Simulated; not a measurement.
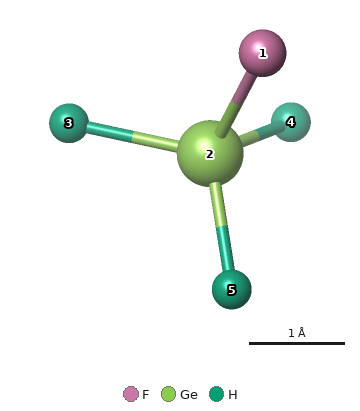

Fig. 1: The starting structure (ball-and-stick view, seen at an oblique angle; atoms are numbered from 1 in the order of the input). Sticks mark near contacts. Bond lengths as drawn: F–Ge 1.74 Å and Ge–H 1.53 Å.

**Run report: GeH3F, geometry relaxation**

- system: GeH3F
- method: PBE/def2-TZVP, RKS, dispersion D3(BJ)

The geometry comes from this level: PBE0-D4/def2-TZVP. Figures and captions count atoms from 1; the log counts them from 0 in places.

### Input
```yaml
crystal:
  periodic: [false, false, false]
  atoms:
    - {symbol: F, position_ang: [-1.046500, 0.474300, 1.162200]}
    - {symbol: Ge, position_ang: [0.068200, -0.041600, -0.072800]}
    - {symbol: H, position_ang: [1.331000, -0.512000, 0.658600]}
    - {symbol: H, position_ang: [-0.627800, -1.178000, -0.831200]}
    - {symbol: H, position_ang: [0.325100, 1.183600, -0.958100]}
basis:
  gaussian: {orbitals: def2-TZVP}
total_charge: 0
hamiltonian: {xc: pbe, dispersion: d3bj}
relax: {f_tol: 0.002}
output: {orbitals: {seedname: orbitals}}
```

Run on 1 thread of Arm Neoverse V2, 24 GiB of memory available, shared host.

Launch command:
```bash
dft run in.yaml --threads 1 --pin off --max-ram 3480MiB --events-out events.jsonl --progress --plain --runs-dir runs
```

### The program's output
```
The last accepted step is kept in runs//last_step.txt (removed where the run ends without a failure and the disk answers)
Functional definition: PBE
  name "PBE"
  parameter kappa = 0.804
  parameter beta = 0.06672455060314922
  exchange = pbe_x(kappa = kappa, mu = beta*pi^2/3)
  correlation = pbe_c(beta = beta)
646 factors; their error is unknown
mean field evaluation 1: about -59272.0855 eV, gradient 4.4e1 eV
mean field evaluation 2: about -59260.5533 eV, gradient 1.0e2 eV
mean field evaluation 4: about -59274.4651 eV, gradient 4.1e0 eV
mean field evaluation 8: about -59274.4779 eV, gradient 3.2e-2 eV
mean field evaluation 16: about -59274.4658 eV, gradient 8.4e-6 eV
mean field -59274.46575415 eV, -2178.2964387890 hartree, gradient 8.4e-6 eV, S^2 0.000000; 0 other end points of the search recorded, 0 dependent functions left out
the calculation of the forces begins
reference -59274.46578504 eV, -2178.2964399241 hartree; 22, 22 occupied and 75, 75 virtual orbitals, 646 factors
relax step   1: F+E_penalty+E_count = -59274.51627200 eV  Δ(F+E_penalty+E_count) = +0.000e0 eV  max|allowed force component| = 4.473e-1 eV/Å  Δτ_max = 0.0000 Å  (24 SCF iters, accepted)
these checks for a lower state are left out or cut short: starts, cluster_reference, orbital_swaps, neighbouring_geometries, increment
646 factors; their error is unknown
mean field -59274.47445960 eV, -2178.2967587085 hartree, gradient 1.7e-5 eV, S^2 0.000000; 0 other end points of the search recorded, 0 dependent functions left out
the calculation of the forces begins
reference -59274.47449060 eV, -2178.2967598476 hartree; 22, 22 occupied and 75, 75 virtual orbitals, 646 factors
relax step   2: F+E_penalty+E_count = -59274.52487429 eV  Δ(F+E_penalty+E_count) = -8.602e-3 eV  max|allowed force component| = 2.072e-1 eV/Å  Δτ_max = 0.0124 Å  (27 SCF iters, accepted)
these checks for a lower state are left out or cut short: starts, cluster_reference, orbital_swaps, neighbouring_geometries, increment
646 factors; their error is unknown
mean field -59274.47629566 eV, -2178.2968261823 hartree, gradient 1.6e-5 eV, S^2 0.000000; 0 other end points of the search recorded, 0 dependent functions left out
the calculation of the forces begins
reference -59274.47632670 eV, -2178.2968273230 hartree; 22, 22 occupied and 75, 75 virtual orbitals, 646 factors
relax step   3: F+E_penalty+E_count = -59274.52666705 eV  Δ(F+E_penalty+E_count) = -1.793e-3 eV  max|allowed force component| = 1.403e-2 eV/Å  Δτ_max = 0.0066 Å  (27 SCF iters, accepted)
these checks for a lower state are left out or cut short: starts, cluster_reference, orbital_swaps, neighbouring_geometries, increment
646 factors; their error is unknown
mean field evaluation 32: about -59274.4763 eV, gradient 4.8e-2 eV
mean field -59274.47630169 eV, -2178.2968264039 hartree, gradient 2.1e-5 eV, S^2 0.000000; 0 other end points of the search recorded, 0 dependent functions left out
the calculation of the forces begins
reference -59274.47633273 eV, -2178.2968275447 hartree; 22, 22 occupied and 75, 75 virtual orbitals, 646 factors
relax step   4: F+E_penalty+E_count = -59274.52667412 eV  Δ(F+E_penalty+E_count) = -7.069e-6 eV  max|allowed force component| = 2.513e-4 eV/Å  Δτ_max = 0.0007 Å  (19 SCF iters, accepted)
```

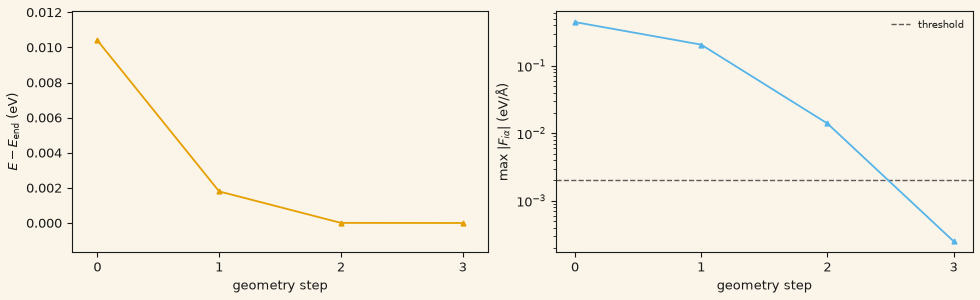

Fig. 2: Progress of the relaxation, step by step (the first geometry is step 0 here and step 1 in the log).

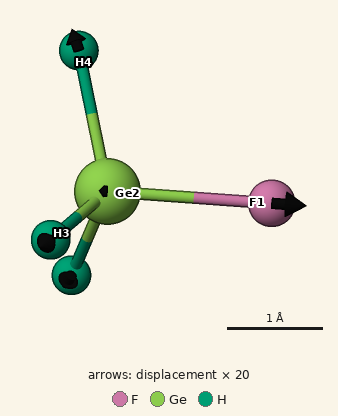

Fig. 3: The starting structure with the displacements as black arrows, magnified 20 times (ball-and-stick view, seen at a tilt). The two geometries are laid on each other by the best rigid fit. The largest move after the best rigid fit is that of F1, 0.019 Å. By element the largest moves are F 0.019 Å, H 0.012 Å, Ge 0.005 Å. Among the contacts that change: F1–Ge2 1.742 → 1.765 Å, Ge2–H3 1.533 → 1.544 Å. Over 3 geometry steps the energy falls by 0.010 eV. Largest force component: 0.45 eV/Å at the start, 0.00025 eV/Å at the end. (Atoms are counted from 1 in the order of the input.)

```
646 factors; their error is unknown
mean field -59274.47630169 eV, -2178.2968264039 hartree, gradient 2.1e-5 eV, S^2 0.000000; 1 other end points of the search recorded, 0 dependent functions left out
the calculation of the forces begins
reference -59274.47633273 eV, -2178.2968275447 hartree; 22, 22 occupied and 75, 75 virtual orbitals, 646 factors
Total energy: -59274.52670516 eV, -2178.2986786974 hartree
Atom 0 at    -1.058538     0.479951     1.175496 Å, force    -0.000211     0.000083     0.000251 eV/Å
Atom 1 at     0.071212    -0.043086    -0.076065 Å, force    -0.000049     0.000097    -0.000030 eV/Å
Atom 2 at     1.341785    -0.516036     0.663338 Å, force     0.000029    -0.000070    -0.000121 eV/Å
Atom 3 at    -0.632356    -1.187179    -0.838161 Å, force     0.000134    -0.000055    -0.000034 eV/Å
Atom 4 at     0.327896     1.192650    -0.965908 Å, force     0.000097    -0.000055    -0.000067 eV/Å
Dipole moment:     0.277063    -0.128278    -0.306931 e Å
```

### Trajectory as extended XYZ (Å, eV, eV/Å), 4 frames, from step=1 to step=4
```
5
Properties=species:S:1:pos:R:3:forces:R:3 step=1 energy=-59274.51627
F    -1.0465    0.4743    1.1622   -0.4040   0.1874   0.4473
Ge    0.0682   -0.0416   -0.0728    0.2891  -0.1353  -0.3201
H     1.3310   -0.5120    0.6586    0.1625  -0.0605   0.0875
H    -0.6278   -1.1780   -0.8312   -0.0834  -0.1436  -0.0995
H     0.3251    1.1836   -0.9581    0.0357   0.1520  -0.1152
5
Properties=species:S:1:pos:R:3:forces:R:3 step=2 energy=-59274.52487
F    -1.0544    0.4781    1.1709   -0.1869   0.0864   0.2072
Ge    0.0678   -0.0415   -0.0723    0.1834  -0.0848  -0.2035
H     1.3397   -0.5153    0.6616    0.0197  -0.0071   0.0183
H    -0.6308   -1.1851   -0.8371   -0.0171  -0.0197  -0.0097
H     0.3277    1.1902   -0.9645    0.0009   0.0252  -0.0124
5
Properties=species:S:1:pos:R:3:forces:R:3 step=3 energy=-59274.52667
F    -1.0587    0.4800    1.1756   -0.0069   0.0031   0.0077
Ge    0.0708   -0.0429   -0.0756    0.0125  -0.0056  -0.0140
H     1.3420   -0.5161    0.6631   -0.0044   0.0016  -0.0005
H    -0.6322   -1.1873   -0.8384    0.0006   0.0032   0.0033
H     0.3281    1.1926   -0.9661   -0.0018  -0.0024   0.0035
5
Properties=species:S:1:pos:R:3:forces:R:3 step=4 energy=-59274.52667
F    -1.0585    0.4800    1.1755   -0.0002   0.0001   0.0003
Ge    0.0712   -0.0431   -0.0761    0.0000   0.0001   0.0000
H     1.3418   -0.5160    0.6633    0.0000  -0.0001  -0.0001
H    -0.6324   -1.1872   -0.8382    0.0001  -0.0001   0.0000
H     0.3279    1.1926   -0.9659    0.0001  -0.0001  -0.0001
```

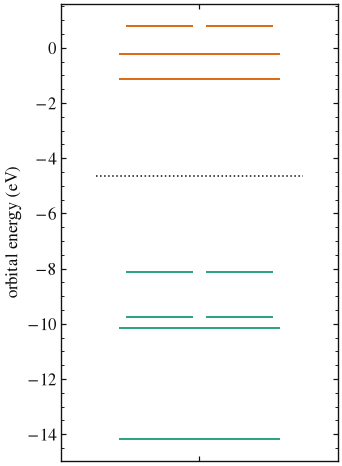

Fig. 4: Orbital energies near the frontier; the dotted line parts filled from empty levels, and levels within 0.02 eV of each other stand side by side. Highest filled −8.14 eV, lowest empty −1.13 eV, 7.01 eV apart.

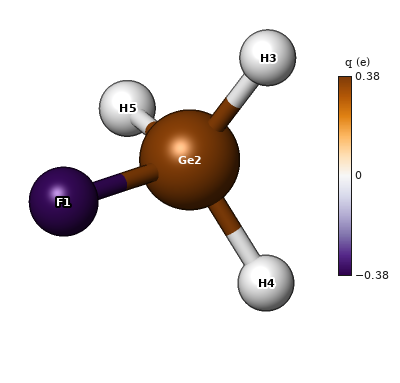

Fig. 5: Mulliken charges, as the colour of each atom (ball-and-stick view, seen at a tilt; atoms are numbered from 1 in the order of the input). By element: F −0.36, Ge +0.37 and H 0.00 e.

### Key numbers

| quantity | value |
| --- | --- |
| outcome | converged |
| total energy | −2178.298679 hartree |
| SCF energy | −2178.296828 hartree |
| dispersion energy | −0.001851 hartree |
| basis functions | 97 |
| largest force | 0.000 eV/Å |
| SCF solution under orbital rotations | stable |
| HOMO | −8.14 eV |
| LUMO | −1.13 eV |
| dipole moment | 2.08 D |
| wall time | 7.8 s |
| peak memory | 0.14 GiB |
